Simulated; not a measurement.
**Run report: B₃₂P₃₂F, geometry relaxation (part 1 of 3)**

System: B₃₂P₃₂F (defect cell, 65 atoms in the cell).
Method: DFT, PBEsol, PAW, plane waves.

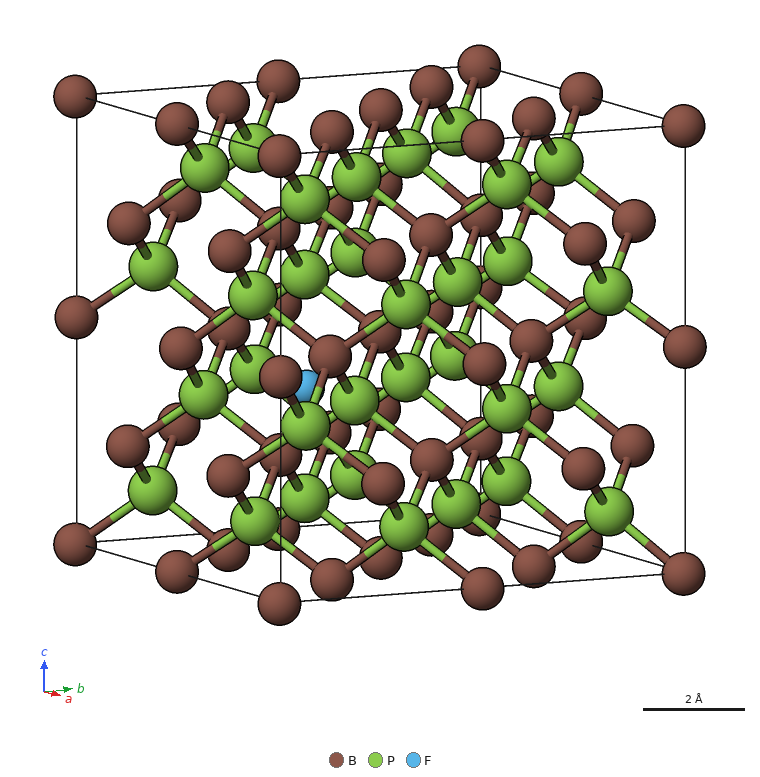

Figure 1. The structure as given in the input (ball-and-stick view of the cell of the calculation, seen at an oblique angle).

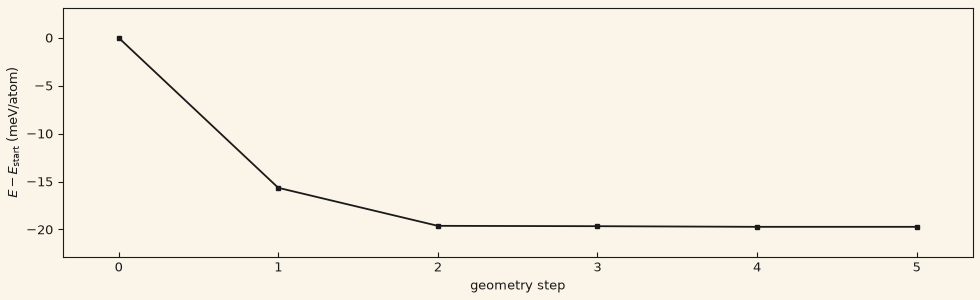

Figure 2. Progress of the relaxation, step by step (the first geometry is step 0 here and step 1 in the log).

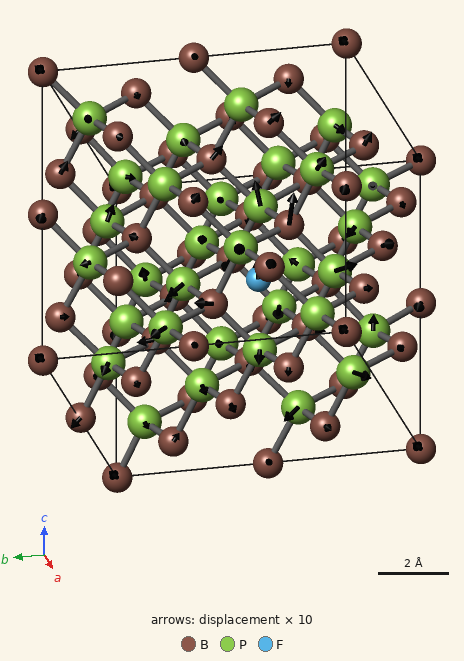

Figure 3. The starting structure with the displacements as black arrows, magnified 10 times (ball-and-stick view of the cell of the calculation, seen at an oblique angle). The atom that moves furthest is B10 (0.10 Å). Largest moves by element: B 0.10 Å, P 0.09 Å, F 0.06 Å. The cell doesn't change. Distances before and after: B8–P42 1.905 → 2.023 Å, B10–P49 1.905 → 2.003 Å, B10–P57 1.938 → 2.020 Å, B6–P49 2.029 → 1.949 Å. Among the angles that change: P34–B2–P48 113.0° → 108.2°, B4–P57–B10 113.2° → 108.8°, B2–P48–B16 113.6° → 109.2°. Over 5 geometry steps the energy falls by 19.7 meV per atom. Largest force component: 1.9 eV/Å at the start, 0.03 eV/Å at the end. (Atoms are counted from 1 in the order of the input.)

The input and output of the run follow.

## The input
```yaml
crystal:
  lattice:
    - [9.040378, 0.000000, 0.000000]
    - [0.000000, 9.040378, 0.000000]
    - [0.000000, 0.000000, 9.040378]
  atoms:
    - { symbol: B, position: [0.998572, 0.996950, 0.997256] }
    - { symbol: B, position: [0.003022, 0.997929, 0.504659] }
    - { symbol: B, position: [0.997791, 0.500087, 0.997444] }
    - { symbol: B, position: [0.000873, 0.503106, 0.499118] }
    - { symbol: B, position: [0.500334, 0.995493, 0.002924] }
    - { symbol: B, position: [0.505406, 0.002537, 0.502060] }
    - { symbol: B, position: [0.497639, 0.501095, 0.999737] }
    - { symbol: B, position: [0.497844, 0.498228, 0.504835], spin: 0.091 }
    - { symbol: B, position: [0.248983, 0.248942, 0.001074] }
    - { symbol: B, position: [0.252222, 0.248517, 0.496378], spin: 0.091 }
    - { symbol: B, position: [0.249984, 0.751681, 0.001519] }
    - { symbol: B, position: [0.252800, 0.750339, 0.500123] }
    - { symbol: B, position: [0.751593, 0.251962, 0.001334] }
    - { symbol: B, position: [0.752413, 0.246920, 0.500513] }
    - { symbol: B, position: [0.750658, 0.751760, 0.997593] }
    - { symbol: B, position: [0.749400, 0.746339, 0.501242] }
    - { symbol: B, position: [0.248644, 0.000947, 0.249410] }
    - { symbol: B, position: [0.251929, 0.001775, 0.747513] }
    - { symbol: B, position: [0.250337, 0.499295, 0.246626], spin: 0.091 }
    - { symbol: B, position: [0.250684, 0.503881, 0.748449] }
    - { symbol: B, position: [0.748702, 0.996724, 0.250258] }
    - { symbol: B, position: [0.748530, 0.000401, 0.751742] }
    - { symbol: B, position: [0.749164, 0.500194, 0.252053] }
    - { symbol: B, position: [0.748701, 0.498537, 0.754222] }
    - { symbol: B, position: [0.002073, 0.251522, 0.249005] }
    - { symbol: B, position: [0.001482, 0.253990, 0.748425] }
    - { symbol: B, position: [0.998428, 0.749145, 0.248616] }
    - { symbol: B, position: [0.001949, 0.751567, 0.751226] }
    - { symbol: B, position: [0.500228, 0.251146, 0.246712], spin: 0.091 }
    - { symbol: B, position: [0.500086, 0.247030, 0.752360] }
    - { symbol: B, position: [0.501834, 0.746309, 0.249960] }
    - { symbol: B, position: [0.494577, 0.750717, 0.747486] }
    - { symbol: P, position: [0.126254, 0.124136, 0.125998] }
    - { symbol: P, position: [0.126253, 0.125887, 0.626145] }
    - { symbol: P, position: [0.126479, 0.624315, 0.127050] }
    - { symbol: P, position: [0.124856, 0.626378, 0.623418] }
    - { symbol: P, position: [0.621549, 0.127174, 0.123152] }
    - { symbol: P, position: [0.621899, 0.121806, 0.627701] }
    - { symbol: P, position: [0.620998, 0.625508, 0.127949] }
    - { symbol: P, position: [0.624906, 0.626973, 0.624013] }
    - { symbol: P, position: [0.374583, 0.375098, 0.124875], spin: 0.091 }
    - { symbol: P, position: [0.378170, 0.373213, 0.624962], spin: 0.091 }
    - { symbol: P, position: [0.375424, 0.873683, 0.129461] }
    - { symbol: P, position: [0.374678, 0.877212, 0.620381] }
    - { symbol: P, position: [0.871658, 0.369691, 0.127470] }
    - { symbol: P, position: [0.876235, 0.372146, 0.624592] }
    - { symbol: P, position: [0.873065, 0.876297, 0.127871] }
    - { symbol: P, position: [0.872866, 0.873343, 0.619832] }
    - { symbol: P, position: [0.370854, 0.126529, 0.372169], spin: 0.091 }
    - { symbol: P, position: [0.373864, 0.128038, 0.878917] }
    - { symbol: P, position: [0.371523, 0.626642, 0.377463], spin: 0.091 }
    - { symbol: P, position: [0.375799, 0.627191, 0.878182] }
    - { symbol: P, position: [0.875886, 0.124362, 0.370138] }
    - { symbol: P, position: [0.871139, 0.124657, 0.875299] }
    - { symbol: P, position: [0.872963, 0.623519, 0.374463] }
    - { symbol: P, position: [0.872462, 0.623676, 0.875114] }
    - { symbol: P, position: [0.125859, 0.376594, 0.379878], spin: 0.091 }
    - { symbol: P, position: [0.123996, 0.374733, 0.873703] }
    - { symbol: P, position: [0.125610, 0.872191, 0.376400] }
    - { symbol: P, position: [0.127437, 0.874709, 0.877129] }
    - { symbol: P, position: [0.624907, 0.372248, 0.376599], spin: 0.091 }
    - { symbol: P, position: [0.627206, 0.375651, 0.875770] }
    - { symbol: P, position: [0.626633, 0.875732, 0.374588] }
    - { symbol: P, position: [0.623013, 0.878158, 0.875570] }
    - { symbol: F, position: [0.375085, 0.379274, 0.370979], spin: 0.091 }
  symmetry: { detect: false }
kpoints:
  mp_grid: { grid: [1, 1, 1], shift: [0.25, 0.25, 0.25] }
hamiltonian:
  xc: pbesol
magnetization:
  spin_polarized: true
scf:
  occupations: { method: fermi_dirac, width: 0.01 }
relax:
  f_tol: 0.03
  max_steps: 80
  escape_saddle: false
  adjacent_minimum: "off"
output:
  forces: true
  eigenvalues: true
  populations: true
```

Run as:
```bash
dft run in.yaml --threads 8 --pin off --max-ram 13300MiB --runs-dir r --events-out ev --progress --plain
```

## The program's output
```
Pseudopotentials: kind: paw
Functional definition: PBEsol
  exchange = pbesol_x
  correlation = pbesol_c
Crystal: 65 atoms, lattice volume = 738.856 Å³
Basis set: ecut = 420 eV, 14411 PW (Γ), exchange–correlation on 128×128×128 points (8 copies of the dense FFT grid, shifted against one another)
Bands: 198, of which v1, the nominal top of the filled ones, is band 132 counted from 1 (131 counted from 0)
Symmetry: 1 space group operations
k-points: 1
Non-local potential: B, projectors of the file, l = 0: 2, l = 1: 2, l = 2: 1
Non-local potential: P, projectors of the file, l = 0: 2, l = 1: 2, l = 2: 2
Non-local potential: F, projectors of the file, l = 0: 2, l = 1: 2, l = 2: 1
PAW form: soft (Blöchl's): semilocal exchange-correlation on the pseudo side does not see the compensation charge
PAW frozen core: B, regenerated for the run's functional, and the local potential with it (the file was generated under x = pbe(κ = 0.804, μ = 0.2195149727645171), c = pbe(β = 0.06672455060314922))
PAW frozen core: P, regenerated for the run's functional, and the local potential with it (the file was generated under x = pbe(κ = 0.804, μ = 0.2195149727645171), c = pbe(β = 0.06672455060314922))
PAW frozen core: F, regenerated for the run's functional, and the local potential with it (the file was generated under x = pbe(κ = 0.804, μ = 0.2195149727645171), c = pbe(β = 0.06672455060314922))
PAW one-centre angular grid: B, 110 points (default); XC on 64 Gauss nodes
PAW one-centre angular grid: P, 110 points (default); XC on 64 Gauss nodes
PAW one-centre angular grid: F, 110 points (default); XC on 64 Gauss nodes
Initial density: superposition of atomic densities (chi_scale 0.1, normalization cell, long waves 10 % of neutral atoms (reshape's long-wave potential 1.10 eV rms, cloud 1.41 Å wide))
Starting moments: Σ|m| = 1.001 μB on 11 of 65 sites
Initial wavefunctions: pseudopotential atomic-orbital guess
Functional: x = pbesol(κ = 0.804, μ = 0.12345679012345678), c = pbesol(β = 0.046)
SCF iter   1: F=—  HF=-29452.603151 eV  |F-HF|=—  |Δ(HF+E_count)|=         —  Δρ=9.36e-2 (↑9.36e-2 ↓9.14e-2)  dr2=4.76e2  dr2_m=2.53e-2  M=0.172 μB ∫|m|=0.235 μB  β_m=0.30  ethr=3.10e-3  ⟨swp⟩=8.0  Hψ=2030  notcnv=0  defer=19
preconditioner: auto → Kerker (q_TF=auto, 2.297 Å⁻¹)  [metal: Δε(μ)=0.007 eV  Ē_g=10.996 eV  σ=0.010 eV  W_gap=0.17  n_scr=146 (ndim 8)  ℏωp=22.2 eV  f_vac=0.000  D(μ)=48.89/eV (n_scr^D=484)]
spin=Collinear: Kerker preconditioning applied to the charge; magnetization (m = ρ↑ − ρ↓) channel mixes plain (no charge-response kernel on spin).
SCF iter   2: F=—  HF=-29403.322113 eV  |F-HF|=—  |Δ(HF+E_count)|=    4.93e1  Δρ=3.93e-2 (↑3.93e-2 ↓3.87e-2)  dr2=4.98e1  dr2_m=8.46e-3  M=0.681 μB ∫|m|=0.692 μB  β_m=0.30  ethr=3.10e-3  ⟨swp⟩=5.0  Hψ=1584  notcnv=0  defer=120
preconditioner: auto → Resta (q_TF=auto, 2.297 Å⁻¹)  ε∞=5.1  [insulator: Δε(μ)=0.033 eV  Ē_g=10.913 eV  σ=0.010 eV  W_gap=0.68  n_scr=146 (ndim 8)  ℏωp=22.1 eV  f_vac=0.000  D(μ)=27.59/eV (n_scr^D=202)  ε∞_Penn≈5.1]
spin=Collinear: Resta preconditioning applied to the charge; magnetization (m = ρ↑ − ρ↓) channel mixes plain (no charge-response kernel on spin).
SCF iter   3: F=—  HF=-29394.034093 eV  |F-HF|=—  |Δ(HF+E_count)|=    9.29e0  Δρ=2.32e-2 (↑2.32e-2 ↓2.27e-2)  dr2=2.20e1  dr2_m=9.08e-2  M=0.870 μB ∫|m|=0.881 μB  β_m=0.30  ethr=3.10e-3  ⟨swp⟩=2.0  Hψ=732  notcnv=0  defer=120
SCF iter   4: F=—  HF=-29388.194815 eV  |F-HF|=—  |Δ(HF+E_count)|=    5.84e0  Δρ=7.26e-3 (↑7.26e-3 ↓7.16e-3)  dr2=1.61e0  dr2_m=8.00e-3  M=0.729 μB ∫|m|=0.746 μB  β_m=0.30  ethr=3.10e-3  ⟨swp⟩=4.0  Hψ=566  notcnv=0  defer=120
SCF iter   5: F=—  HF=-29387.868027 eV  |F-HF|=—  |Δ(HF+E_count)|=   3.27e-1  Δρ=4.12e-3 (↑3.48e-3 ↓4.12e-3)  dr2=3.44e-1  dr2_m=9.04e-3  M=0.676 μB ∫|m|=0.700 μB  β_m=0.30  ethr=6.13e-4  ⟨swp⟩=2.0  Hψ=618  notcnv=0  defer=120
Mixer restart at iter 5: flushing history
spin-set hold released at iteration 5 (site moments contracting): the magnetisation degrees of freedom join the quasi-Newton model from the next iteration; the mixer history was flushed
SCF iter   6: F=—  HF=-29387.834449 eV  |F-HF|=—  |Δ(HF+E_count)|=   3.36e-2  Δρ=2.87e-3 (↑2.47e-3 ↓2.87e-3)  dr2=1.69e-1  dr2_m=4.85e-3  M=0.705 μB ∫|m|=0.732 μB  β_m=0.63  ethr=1.31e-4  ⟨swp⟩=1.0  Hψ=276  notcnv=0  defer=120
SCF iter   7: F=—  HF=-29387.825375 eV  |F-HF|=—  |Δ(HF+E_count)|=   9.07e-3  Δρ=7.47e-4 (↑5.66e-4 ↓7.47e-4)  dr2=9.30e-3  dr2_m=2.85e-4  M=0.784 μB ∫|m|=0.826 μB  β_m=0.72  ethr=6.44e-5  ⟨swp⟩=2.0  Hψ=495  notcnv=0  defer=120
SCF iter   8: F=—  HF=-29387.828999 eV  |F-HF|=—  |Δ(HF+E_count)|=   3.62e-3  Δρ=5.66e-4 (↑4.70e-4 ↓5.66e-4)  dr2=5.83e-3  dr2_m=5.78e-5  M=0.822 μB ∫|m|=0.871 μB  β_m=0.58  ethr=3.53e-6  ⟨swp⟩=3.0  Hψ=564  notcnv=0  defer=120
SCF iter   9: F=—  HF=-29387.828122 eV  |F-HF|=—  |Δ(HF+E_count)|=   8.77e-4  Δρ=8.95e-5 (↑8.37e-5 ↓8.95e-5)  dr2=8.35e-5  dr2_m=1.76e-5  M=0.830 μB ∫|m|=0.881 μB  β_m=0.77  ethr=2.22e-6  ⟨swp⟩=3.0  Hψ=606  notcnv=0  defer=120
SCF iter  10: F=—  HF=-29387.828225 eV  |F-HF|=—  |Δ(HF+E_count)|=   1.04e-4  Δρ=3.01e-5 (↑2.78e-5 ↓3.01e-5)  dr2=7.56e-6  dr2_m=4.00e-6  M=0.846 μB ∫|m|=0.900 μB  β_m=0.83  ethr=8.56e-9  ⟨swp⟩=16.0  Hψ=2631  notcnv=0
SCF iter  11: F=—  HF=-29387.828233 eV  |F-HF|=—  |Δ(HF+E_count)|=   7.15e-6  Δρ=1.42e-5 (↑1.09e-5 ↓1.42e-5)  dr2=4.72e-7  dr2_m=9.73e-7  M=0.853 μB ∫|m|=0.908 μB  β_m=0.91  ethr=2.87e-9  ⟨swp⟩=4.0  Hψ=1255  notcnv=0
SCF iter  12: F=—  HF=-29387.828234 eV  |F-HF|=—  |Δ(HF+E_count)|=   1.55e-6  Δρ=4.36e-6 (↑4.36e-6 ↓4.15e-6)  dr2=1.01e-7  dr2_m=1.13e-7  M=0.856 μB ∫|m|=0.913 μB  β_m=0.96  ethr=1.79e-10  ⟨swp⟩=2.5  Hψ=670  notcnv=0
SCF iter  13: F=-29387.828234 eV  HF=-29387.828234 eV  |F-HF|=1.23e-8  |Δ(HF+E_count)|=   2.13e-7  Δρ=1.01e-6 (↑1.01e-6 ↓1.00e-6)  dr2=2.12e-8  dr2_m=3.73e-9  M=0.858 μB ∫|m|=0.915 μB  ethr=3.86e-11  ⟨swp⟩=2.0  Hψ=667  notcnv=0
SCF 1 converged in 13 iterations: F = -29387.828234 eV  dr2 = 2.12e-8
  greatest PAW one-centre occupation: 0.948 electrons in one spin orbital (limit 2), on the F atom at site 64 (counted from 0), in its partial waves of l = 0
relax step   1: F+E_penalty+E_count = -29387.82823430 eV  Δ(F+E_penalty+E_count) = +0.000e0 eV  max|allowed force component| = 1.855e0 eV/Å  Δτ_max = 0.0000 Å  (13 SCF iters, dr2 threshold 2.25e-5 eV, accepted)
Initial density: handed on by an earlier stage of this run
Starting moments: Σ|m| = 1.001 μB on 11 of 65 sites; this step starts from the density that it was given
Initial wavefunctions: those handed on with the density
iter 1 solved again at ethr=1.05e-4 eV; its pass at ethr=3.10e-3 eV (dr2=2.77e-1 eV) is discarded
SCF iter   1: F=—  HF=-29388.920283 eV  |F-HF|=—  |Δ(HF+E_count)|=         —  Δρ=3.15e-3 (↑3.13e-3 ↓3.15e-3)  dr2=2.78e-1  dr2_m=3.38e-4  M=0.853 μB ∫|m|=0.909 μB  β_m=0.30  ethr=1.05e-4  ⟨swp⟩=2.0  Hψ=1274  notcnv=0  defer=120
preconditioner: auto → Resta (q_TF=auto, 2.297 Å⁻¹)  ε∞=5.2  [insulator: Δε(μ)=0.050 eV  Ē_g=10.781 eV  σ=0.010 eV  W_gap=0.85  n_scr=146 (ndim 8)  ℏωp=22.1 eV  f_vac=0.000  D(μ)=14.05/eV (n_scr^D=80)  ε∞_Penn≈5.2]
spin=Collinear: Resta preconditioning applied to the charge; magnetization (m = ρ↑ − ρ↓) channel mixes plain (no charge-response kernel on spin).
SCF iter   2: F=—  HF=-29388.876164 eV  |F-HF|=—  |Δ(HF+E_count)|=   4.41e-2  Δρ=2.14e-3 (↑2.13e-3 ↓2.14e-3)  dr2=1.10e-1  dr2_m=1.53e-4  M=0.854 μB ∫|m|=0.910 μB  β_m=0.57  ethr=1.05e-4  ⟨swp⟩=1.0  Hψ=276  notcnv=0  defer=120
SCF iter   3: F=—  HF=-29388.845714 eV  |F-HF|=—  |Δ(HF+E_count)|=   3.05e-2  Δρ=4.49e-4 (↑4.14e-4 ↓4.49e-4)  dr2=3.28e-3  dr2_m=2.92e-5  M=0.856 μB ∫|m|=0.912 μB  β_m=0.69  ethr=4.20e-5  ⟨swp⟩=2.0  Hψ=486  notcnv=0  defer=120
SCF iter   4: F=—  HF=-29388.845621 eV  |F-HF|=—  |Δ(HF+E_count)|=   9.29e-5  Δρ=1.80e-4 (↑1.69e-4 ↓1.80e-4)  dr2=9.11e-4  dr2_m=9.02e-7  M=0.857 μB ∫|m|=0.913 μB  β_m=0.61  ethr=1.25e-6  ⟨swp⟩=2.0  Hψ=539  notcnv=0  defer=120
relax step   2: F+E_penalty+E_count = -29388.84548986 eV  Δ(F+E_penalty+E_count) = -1.017e0 eV  max|allowed force component| = 8.138e-1 eV/Å  Δτ_max = 0.0624 Å  (7 SCF iters, dr2 threshold 1.00e-4 eV, accepted)
preconditioner: auto → Resta (q_TF=auto, 2.297 Å⁻¹)  ε∞=5.2  [insulator: Δε(μ)=0.051 eV  Ē_g=10.756 eV  σ=0.010 eV  W_gap=0.86  n_scr=146 (ndim 8)  ℏωp=22.1 eV  f_vac=0.000  D(μ)=13.54/eV (n_scr^D=80)  ε∞_Penn≈5.2]
spin=Collinear: Resta preconditioning applied to the charge; magnetization (m = ρ↑ − ρ↓) channel mixes plain (no charge-response kernel on spin).
relax step   3: F+E_penalty+E_count = -29389.10340705 eV  Δ(F+E_penalty+E_count) = -2.579e-1 eV  max|allowed force component| = 1.533e-1 eV/Å  Δτ_max = 0.0616 Å  (7 SCF iters, dr2 threshold 4.14e-5 eV, accepted)
preconditioner: auto → Resta (q_TF=auto, 2.297 Å⁻¹)  ε∞=5.2  [insulator: Δε(μ)=0.053 eV  Ē_g=10.748 eV  σ=0.010 eV  W_gap=0.87  n_scr=146 (ndim 8)  ℏωp=22.1 eV  f_vac=0.000  D(μ)=12.17/eV (n_scr^D=80)  ε∞_Penn≈5.2]
spin=Collinear: Resta preconditioning applied to the charge; magnetization (m = ρ↑ − ρ↓) channel mixes plain (no charge-response kernel on spin).
iter 7 did not close the SCF: its close was put off for a magnetic moment that had not settled (scf_convergence_deferred on its scf_iter line)
SCF iter   7: F=-29389.105835 eV  HF=-29389.105835 eV  |F-HF|=3.03e-9  |Δ(HF+E_count)|=   8.97e-8  Δρ=1.88e-6 (↑1.34e-6 ↓1.88e-6)  dr2=3.42e-8  dr2_m=6.64e-9  M=0.878 μB ∫|m|=0.934 μB  β_m=0.89  ethr=1.25e-10  ⟨swp⟩=1.0  Hψ=943  notcnv=0
SCF iter   8: F=-29389.105835 eV  HF=-29389.105835 eV  |F-HF|=1.88e-9  |Δ(HF+E_count)|=   1.44e-8  Δρ=3.28e-7 (↑3.28e-7 ↓3.19e-7)  dr2=3.22e-9  dr2_m=4.23e-10  M=0.878 μB ∫|m|=0.934 μB  ethr=1.30e-11  ⟨swp⟩=1.0  Hψ=944  notcnv=0
SCF 4 converged in 8 iterations: F = -29389.105835 eV  dr2 = 3.22e-9
  greatest PAW one-centre occupation: 0.946 electrons in one spin orbital (limit 2), on the F atom at site 64 (counted from 0), in its partial waves of l = 0
relax step   4: F+E_penalty+E_count = -29389.10583461 eV  Δ(F+E_penalty+E_count) = -2.428e-3 eV  max|allowed force component| = 1.203e-1 eV/Å  Δτ_max = 0.0424 Å  (8 SCF iters, dr2 threshold 1.47e-6 eV, accepted)
```

Cost: the run behind this (65 atoms in its input, 2 SCF iterations) took 42 s of wall time on 8 threads of Intel Xeon 6975P-C. The host was shared, so the time is rough. The program was a development build.
